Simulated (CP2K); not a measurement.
**A workflow on CH3BSTe (SMILES [TeH]B1CS1)**

Wanted: a structure relaxation (PM3), then a geometry optimisation, then a band of images between two shapes (PM3) of CH3BSTe. 

Program for the calculation: CP2K 2026.2.

5 further runs of the same task are left out: 4 that didn't finish, 1 set aside as unsound or not needed.

## 1. The system as given

CH3BSTe: 7 atoms, total charge 0, spin state singlet. SMILES: `[TeH]B1CS1`. The shape comes from GFN2-xTB, which is rough for such elements, and wasn't checked as a minimum. This is one conformer, not always the lowest. The run starts from this shape.

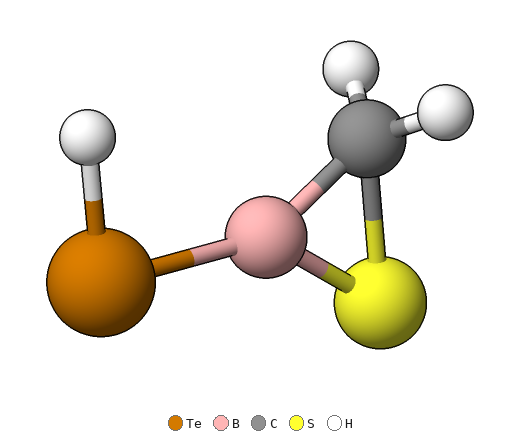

Viewed from a chosen angle; tellurium orange, boron pink, carbon grey, sulfur yellow, hydrogen white.

## 2. A geometry optimisation at PM3 (run 1)

molecule.inp

```
&GLOBAL
   PROJECT molecule
   RUN_TYPE GEO_OPT
   PRINT_LEVEL LOW
&END GLOBAL

&FORCE_EVAL
   METHOD QS
   &DFT
      &QS
         METHOD PM3
         EPS_DEFAULT 1.0E-10
         &SE
            &COULOMB
               CUTOFF [angstrom] 50
               RC_RANGE [angstrom] 0
            &END COULOMB
            &EXCHANGE
               CUTOFF [angstrom] 50
               RC_RANGE [angstrom] 0
            &END EXCHANGE
         &END SE
      &END QS
      &POISSON
         PERIODIC NONE
         POISSON_SOLVER ANALYTIC
      &END POISSON
      # self-consistent field
      &SCF
         SCF_GUESS ATOMIC
         EPS_SCF 1.0E-06
         MAX_SCF 80
         ADDED_MOS 4
         &DIAGONALIZATION
            ALGORITHM STANDARD
         &END DIAGONALIZATION
         &MIXING
            METHOD DIRECT_P_MIXING
            ALPHA 0.4
         &END MIXING
      &END SCF
      &PRINT
         &MOMENTS
            PERIODIC F
            REFERENCE COM
            MAX_MOMENT 1
         &END MOMENTS
         &MULLIKEN OFF
         &END MULLIKEN
         &HIRSHFELD OFF
         &END HIRSHFELD
      &END PRINT
   &END DFT
   &SUBSYS
      &CELL
         ABC 20 19.6 18.1
         PERIODIC NONE
      &END CELL
      &COORD
         UNIT bohr
         Te    -4.3377718     1.3777993    -0.5334508
         B     -0.9800309    -0.4680474     0.3784366
         C      1.9188279    -0.6091910     0.2336646
         S      0.1946607    -3.1127758     1.9639357
         H     -2.8438299     3.6252128    -2.0710642
         H      2.9056807    -1.3140211    -1.4157450
         H      3.1424823     0.5010231     1.4442232
      &END COORD
      &TOPOLOGY
         &CENTER_COORDINATES
         &END CENTER_COORDINATES
      &END TOPOLOGY
   &END SUBSYS
&END FORCE_EVAL

# ionic moves
&MOTION
   &GEO_OPT
      OPTIMIZER LBFGS
      MAX_ITER 100
      MAX_FORCE 4.5E-04
      RMS_FORCE 3.0E-04
   &END GEO_OPT
   &PRINT
      &TRAJECTORY
         &EACH
            GEO_OPT 1
         &END EACH
      &END TRAJECTORY
      &FORCES ON
         &EACH
            GEO_OPT 1
         &END EACH
      &END FORCES
      &RESTART OFF
      &END RESTART
      &RESTART_HISTORY OFF
      &END RESTART_HISTORY
   &END PRINT
&END MOTION
```

Launch:

```bash
$ OMP_NUM_THREADS=1 cp2k.psmp -i molecule.inp > molecule.out 2>&1
```

Standard output:

```text
CP2K| version string:                                       CP2K version 2026.2
[...]
 GLOBAL| Method name                                                        CP2K
[...]
 GLOBAL| Run type                                                        GEO_OPT
[...]
                             - Atoms:                                          7
[...]
                             - Spherical basis functions:                     19
[...]
 Number of electrons:                                                         22
[...]
     1 P_Mix/Diag. 0.40E+00    0.0     0.69047153       -17.4935033750 -1.75E+01
[...]
  *** SCF run converged in    22 steps ***
[...]
 ENERGY| Total FORCE_EVAL ( QS ) energy [hartree]            -21.229087667645153
[...]
 OPT| Step number                                                              1
[...]
 OPT| Total energy [hartree]                                      -21.2329790796
[...]
 OPT| Step number                                                             19
[...]
 OPT| Total energy [hartree]                                      -21.2357782670
[...]
 OPT| Step number                                                             20
[...]
 OPT| Total energy [hartree]                                      -21.2357784434
[...]
 ***                    GEOMETRY OPTIMIZATION COMPLETED                      ***
[...]
     9 DIIS/Diag.  0.19E-06    0.0     0.00000076       -21.2357784434 -5.39E-12
  *** SCF run converged in     9 steps ***
  Core-core repulsion energy [eV]:                           1005.41901693899854
  Core Hamiltonian energy [eV]:                              -884.99956716205315
  Two-electron integral energy [eV]:                        -1396.54873698843858
  Electronic energy [eV]:                                   -1583.27393565627244
  Total energy [eV]:                                         -577.85491871727402
  Atomic reference energy [eV]:                               579.09860283674846
  Heat of formation [kcal/mol]:                                28.68003939722820
[...]
 SE_DIPOLE| Moment [Debye]         -1.10969727      -0.37146027       0.32680934
 SE_DIPOLE| Derivative [a.u.]       0.00000000       0.00000000       0.00000000
 ENERGY| Total FORCE_EVAL ( QS ) energy [hartree]            -21.235778443441639
[...]
```

Run time: 1.2 s. Hardware: 1 thread of Intel Xeon 6975P-C (Granite Rapids), shared host; peak memory 0.19 GiB.

The path in brief:

```tsv
step	energy from the first frame kept (eV)	largest force (eV/Å)
1	0.0000	1.3230
2	-0.0385	0.4780
3	-0.0510	0.2761
4	-0.0593	0.1112
5	-0.0602	0.1503
6	-0.0612	0.0863
7	-0.0619	0.0711
8	-0.0629	0.0914
9	-0.0658	0.1733
10	-0.0692	0.2354
11	-0.0723	0.2133
12	-0.0748	0.1127
13	-0.0755	0.0537
14	-0.0758	0.0340
15	-0.0760	0.0203
16	-0.0761	0.0143
17	-0.0761	0.0220
18	-0.0761	0.0140
19	-0.0762	0.0089
20	-0.0762	0.0102
21	-0.0762	0.0102
```

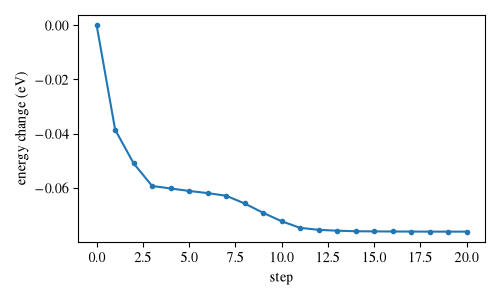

Energy along the run.

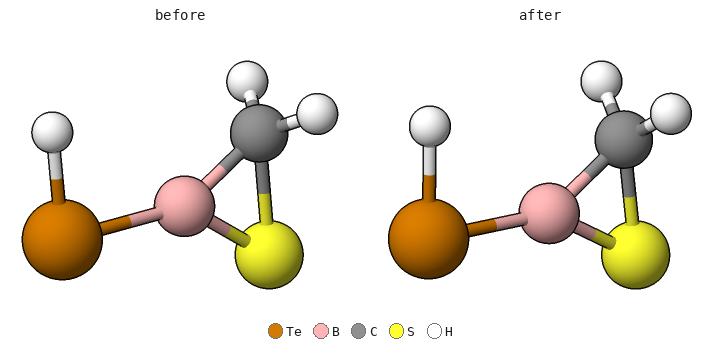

Before and after, at one scale.

After the run. Bond lengths: Te1–B2 2.056 Å, B2–C3 1.545 Å, B2–S4 1.719 Å, C3–S4 1.771 Å, Te1–H5 1.674 Å, C3–H6 1.093 Å, C3–H7 1.093 Å. Some angles: Te1–B2–C3 145.8°, Te1–B2–S4 148.8°, C3–B2–S4 65.5°, B2–C3–S4 62.0°, B2–S4–C3 52.5°, B2–Te1–H5 88.9°, B2–C3–H6 117.7°, B2–C3–H7 117.7°, S4–C3–H6 120.9°, S4–C3–H7 120.9°.

## 3. A structure relaxation at PM3 (run 2)

mol.inp

```
&FORCE_EVAL
  METHOD QUICKSTEP
  &DFT
    CHARGE 0
    MULTIPLICITY 1
    &QS
      METHOD PM3
      EPS_DEFAULT 1.0E-10
      &SE
        &COULOMB
          CUTOFF [angstrom] 50
          RC_RANGE [angstrom] 0
        &END COULOMB
        &EXCHANGE
          CUTOFF [angstrom] 50
          RC_RANGE [angstrom] 0
        &END EXCHANGE
      &END SE
    &END QS
    &POISSON
      PERIODIC NONE
      POISSON_SOLVER ANALYTIC
    &END POISSON
    &SCF
      SCF_GUESS ATOMIC
      EPS_SCF 1.0E-06
      MAX_SCF 80
      ADDED_MOS 4
      &DIAGONALIZATION
        ALGORITHM STANDARD
      &END DIAGONALIZATION
      &MIXING
        METHOD DIRECT_P_MIXING
        ALPHA 0.4
      &END MIXING
    &END SCF
    &PRINT
      &MOMENTS
        PERIODIC F
        REFERENCE COM
        MAX_MOMENT 1
      &END MOMENTS
      &MULLIKEN OFF
      &END MULLIKEN
      &HIRSHFELD OFF
      &END HIRSHFELD
    &END PRINT
  &END DFT
  &SUBSYS
    &CELL
      ABC [angstrom] 20.9 18.4 17.8
      PERIODIC NONE
    &END CELL
    &COORD
      UNIT bohr
      Te    -4.3377718     1.3777993    -0.5334508
      B     -0.9800309    -0.4680474     0.3784366
      C      1.9188279    -0.6091910     0.2336646
      S      0.1946607    -3.1127758     1.9639357
      H     -6.0629822    -0.7424791     0.9413557
      H      2.9056807    -1.3140211    -1.4157450
      H      3.1424823     0.5010231     1.4442232
    &END COORD
    &TOPOLOGY
      &CENTER_COORDINATES
      &END CENTER_COORDINATES
    &END TOPOLOGY
  &END SUBSYS
&END FORCE_EVAL

&MOTION
  &GEO_OPT
    OPTIMIZER LBFGS
    MAX_ITER 100
    MAX_FORCE 4.5E-04
    RMS_FORCE 3.0E-04
  &END GEO_OPT
  &PRINT
    &TRAJECTORY
      &EACH
        GEO_OPT 1
      &END EACH
    &END TRAJECTORY
    &FORCES ON
      &EACH
        GEO_OPT 1
      &END EACH
    &END FORCES
    &RESTART OFF
    &END RESTART
    &RESTART_HISTORY OFF
    &END RESTART_HISTORY
  &END PRINT
&END MOTION

&GLOBAL
  PROJECT mol
  RUN_TYPE GEO_OPT
  PRINT_LEVEL LOW
&END GLOBAL
```

Launch:

```bash
$ OMP_NUM_THREADS=1 cp2k.psmp -i mol.inp -o mol.out
```

Standard output:

```text
CP2K| version string:                                       CP2K version 2026.2
[...]
 GLOBAL| Method name                                                        CP2K
[...]
 GLOBAL| Run type                                                        GEO_OPT
[...]
                             - Atoms:                                          7
[...]
                             - Spherical basis functions:                     19
[...]
 Number of electrons:                                                         22
[...]
     1 P_Mix/Diag. 0.40E+00    0.0     0.66419636       -17.4933135873 -1.75E+01
[...]
  *** SCF run converged in    21 steps ***
[...]
 ENERGY| Total FORCE_EVAL ( QS ) energy [hartree]            -21.227379347922295
[...]
 OPT| Step number                                                              1
[...]
 OPT| Total energy [hartree]                                      -21.2313538637
[...]
 OPT| Step number                                                             23
[...]
 OPT| Total energy [hartree]                                      -21.2358062318
[...]
 OPT| Step number                                                             24
[...]
 OPT| Total energy [hartree]                                      -21.2358103890
[...]
 ***                    GEOMETRY OPTIMIZATION COMPLETED                      ***
[...]
    12 DIIS/Diag.  0.22E-06    0.0     0.00000085       -21.2358103890 -2.68E-12
  *** SCF run converged in    12 steps ***
  Core-core repulsion energy [eV]:                           1005.84663580015479
  Core Hamiltonian energy [eV]:                              -885.35688438392583
  Two-electron integral energy [eV]:                        -1396.69107883056608
  Electronic energy [eV]:                                   -1583.70242379920887
  Total energy [eV]:                                         -577.85578799905409
  Atomic reference energy [eV]:                               579.09860283674846
  Heat of formation [kcal/mol]:                                28.65999328156946
[...]
 SE_DIPOLE| Moment [Debye]         -1.37472064      -0.90254008       0.68306357
 SE_DIPOLE| Derivative [a.u.]       0.00000000       0.00000000       0.00000000
 ENERGY| Total FORCE_EVAL ( QS ) energy [hartree]            -21.235810388960644
[...]
```

Run time: 1.3 s. Hardware: 1 thread of Intel Xeon 6975P-C (Granite Rapids), shared host; peak memory 0.19 GiB.

Steps, from the record of the run:

```tsv
step	energy from the first frame kept (eV)	largest force (eV/Å)
1	0.0000	1.2303
2	-0.0363	0.4858
3	-0.0497	0.3140
4	-0.0663	0.2919
5	-0.0736	0.3669
6	-0.0821	0.2856
7	-0.1031	0.2935
8	-0.1069	0.2196
9	-0.1087	0.1357
10	-0.1107	0.1085
11	-0.1115	0.2478
12	-0.1125	0.0917
13	-0.1131	0.0823
14	-0.1141	0.1408
15	-0.1163	0.2004
16	-0.1170	0.2770
17	-0.1188	0.1344
18	-0.1199	0.0593
19	-0.1203	0.1388
20	-0.1206	0.0730
21	-0.1209	0.0353
22	-0.1211	0.0331
23	-0.1212	0.0958
24	-0.1213	0.0092
25	-0.1213	0.0092
```

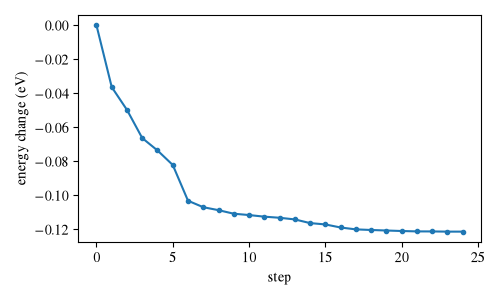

Energy along the run.

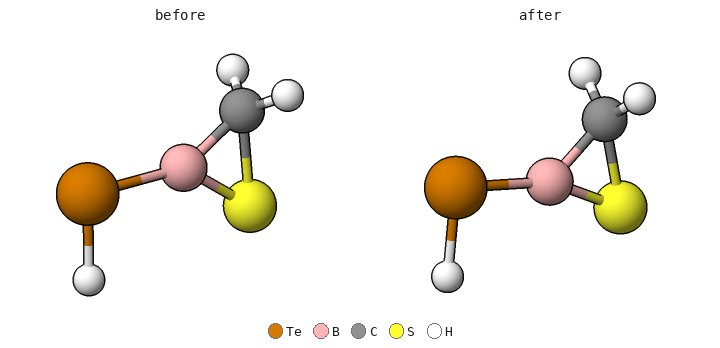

Before and after, at one scale.

After the run. Bond lengths: Te1–B2 2.053 Å, B2–C3 1.544 Å, B2–S4 1.719 Å, C3–S4 1.772 Å, Te1–H5 1.675 Å, C3–H6 1.093 Å, C3–H7 1.093 Å. Some angles: Te1–B2–C3 133.9°, Te1–B2–S4 160.5°, C3–B2–S4 65.5°, B2–C3–S4 62.0°, B2–S4–C3 52.5°, B2–Te1–H5 89.1°, B2–C3–H6 117.7°, B2–C3–H7 117.7°, S4–C3–H6 120.9°, S4–C3–H7 120.9°.

## 4. A band of images between two shapes at PM3 (band type CI-NEB, end cart set, images 5, spring 0.02 Eh/bohr^2) (run 3)

start.xyz

```xyz
7

Te     8.028644    10.485174     8.863898
B      9.717532     9.439026     9.391503
C     11.258662     9.376358     9.308712
S     10.420462     8.091304    10.193310
H      9.001442    11.599388     8.078958
H     11.707662     9.183476     8.331001
H     11.827424    10.144018     9.839682
```

end.xyz

```xyz
7

Te     9.096792    10.512218     8.503626
B     10.623014     9.302400     9.151740
C     12.159034     9.343232     9.003354
S     11.446418     8.000612     9.914417
H      8.001972     9.482744     9.242284
H     12.578362     9.184346     8.006690
H     12.698028    10.144386     9.515326
```

calc.inp

```
&GLOBAL
  PROJECT_NAME calc
  RUN_TYPE BAND
  PRINT_LEVEL LOW
&END GLOBAL

&MOTION
  &BAND
    BAND_TYPE CI-NEB
    NUMBER_OF_REPLICA 5
    K_SPRING 0.02
    ROTATE_FRAMES T
    ALIGN_FRAMES T
    &CONVERGENCE_CONTROL
      MAX_FORCE 0.001
      RMS_FORCE 0.0007
      MAX_DR 0.005
      RMS_DR 0.003
    &END CONVERGENCE_CONTROL
    &CI_NEB
      NSTEPS_IT 5
    &END CI_NEB
    &OPTIMIZE_BAND
      OPT_TYPE DIIS
      &DIIS
        MAX_STEPS 60
        N_DIIS 3
        NO_LS T
        STEPSIZE 1.0
        MAX_STEPSIZE 2.0
      &END DIIS
    &END OPTIMIZE_BAND
    &REPLICA
      COORD_FILE_NAME start.xyz
    &END REPLICA
    &REPLICA
      COORD_FILE_NAME end.xyz
    &END REPLICA
    &PROGRAM_RUN_INFO
      INITIAL_CONFIGURATION_INFO T
    &END PROGRAM_RUN_INFO
    &CONVERGENCE_INFO ON
    &END CONVERGENCE_INFO
  &END BAND
  &PRINT
    &RESTART OFF
    &END RESTART
    &RESTART_HISTORY OFF
    &END RESTART_HISTORY
  &END PRINT
&END MOTION

&FORCE_EVAL
  METHOD QS
  &DFT
    CHARGE 0
    MULTIPLICITY 1
    &QS
      METHOD PM3
      EPS_DEFAULT 1.0E-10
      &SE
        &COULOMB
          CUTOFF [angstrom] 50
          RC_RANGE [angstrom] 0
        &END COULOMB
        &EXCHANGE
          CUTOFF [angstrom] 50
          RC_RANGE [angstrom] 0
        &END EXCHANGE
      &END SE
    &END QS
    &POISSON
      PERIODIC NONE
      POISSON_SOLVER ANALYTIC
    &END POISSON
    &SCF
      SCF_GUESS ATOMIC
      EPS_SCF 1.0E-06
      MAX_SCF 80
      ADDED_MOS 4
      &DIAGONALIZATION
        ALGORITHM STANDARD
      &END DIAGONALIZATION
      &MIXING
        METHOD DIRECT_P_MIXING
        ALPHA 0.4
      &END MIXING
    &END SCF
    &PRINT
      &MULLIKEN OFF
      &END MULLIKEN
      &HIRSHFELD OFF
      &END HIRSHFELD
    &END PRINT
  &END DFT
  &SUBSYS
    &CELL
      ABC [angstrom] 20.7 19.6 18.2
      PERIODIC NONE
    &END CELL
    &TOPOLOGY
      COORD_FILE_NAME start.xyz
      COORD_FILE_FORMAT XYZ
    &END TOPOLOGY
  &END SUBSYS
&END FORCE_EVAL
```

Launch:

```bash
$ OMP_NUM_THREADS=1 cp2k.psmp calc.inp > calc.out
```

Standard output:

```text
CP2K| version string:                                       CP2K version 2026.2
 CP2K| Input file name                                                  calc.inp

[... 225 lines left out ...]
 BAND TOTAL ENERGY [au]        =                             -106.22949489803069
[... 135 lines left out ...]
 BAND TOTAL ENERGY [au]        =                             -106.24137997529760
[... 135 lines left out ...]
 BAND TOTAL ENERGY [au]        =                             -106.26454045978159
[... 135 lines left out ...]
 BAND TOTAL ENERGY [au]        =                             -106.29017897438395
[... 135 lines left out ...]
 BAND TOTAL ENERGY [au]        =                             -106.30352627651071
[... 135 lines left out ...]
 BAND TOTAL ENERGY [au]        =                             -106.30403192574995
[... 135 lines left out ...]
 BAND TOTAL ENERGY [au]        =                             -106.30459268267333
[... 135 lines left out ...]
 BAND TOTAL ENERGY [au]        =                             -106.30468827306241
[... 8 lines left out ...]
 dump_neb_final: Band task not yet converged, writing XYZ trajectory anyway:
  calc-FINAL-1.xyz

 dump_neb_final: Done!

 MEMORY| Estimated peak process memory [MiB]                                 195

 -------------------------------------------------------------------------------
 -                                                                             -
 -                                T I M I N G                                  -
 -                                                                             -
 -------------------------------------------------------------------------------
 SUBROUTINE                       CALLS  ASD         SELF TIME        TOTAL TIME
                                MAXIMUM       AVERAGE  MAXIMUM  AVERAGE  MAXIMUM
 CP2K                                 1  1.0    0.002    0.002    9.181    9.181
 neb                                  1  2.0    9.161    9.161    9.174    9.174
 -------------------------------------------------------------------------------

 -------------------------------------------------------------------------------
```

Run time: 10 s. Hardware: 1 thread of Intel Xeon 6975P-C (Granite Rapids), shared host; peak memory 0.19 GiB.

The run stopped without converging.

## 5. Outcome

```
                           quantity                      value
run 1, PM3: total energy at the end               -21.23578 Eh
          run 1, PM3: dipole moment                     1.21 D
      run 1, PM3: heat of formation              28.7 kcal/mol
run 2, PM3: total energy at the end               -21.23581 Eh
          run 2, PM3: dipole moment                     1.78 D
                         run 3, PM3  no result (not converged)
```

What this shows: The optimisation (run 1, PM3) took 20 steps. The optimisation (run 2, PM3) took 24 steps. 1 of the 3 runs did not end normally.
